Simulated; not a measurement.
# Layer-resolved density of states of three layers of 2H-WSSe

The density of states of three layers of 2H-WSSe, projected onto the atoms of each layer (PBE-D3(BJ), 18 × 18 k-points in the plane). Symbols along the top name the layers, the dashed line is the valence edge. The brightest or darkest 1 % of values share one colour.

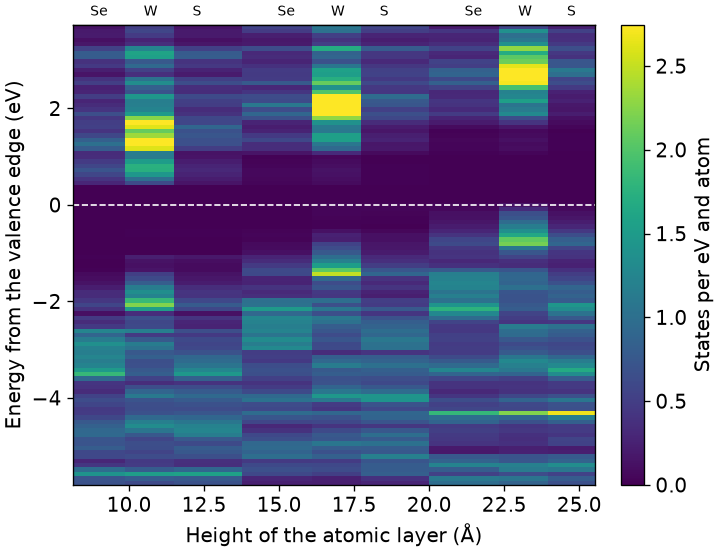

On this mesh of k-points the gap is 0.36 eV, and no layer has states in it. In the top 1 eV of the valence band the W layer at 23.2 Å has the most states per atom (1.09 per eV), in the lowest 1 eV of the conduction band the W layer at 10.7 Å (1.64). Only some of the empty bands were computed, so the map stops below the last of them and may lack states near its top. Spin–orbit coupling is left out. The sheet is a model: the run doesn't tell whether it can be made.

Cost of the run (SCF, bands and DOS, PBE-D3(BJ), WSeS, 9 atoms, k-mesh 18×18×1, cutoff 420 eV): 2.7 min of wall time on 4 threads of Intel Xeon at 2.50GHz (Skylake/Cascade Lake), shared host.
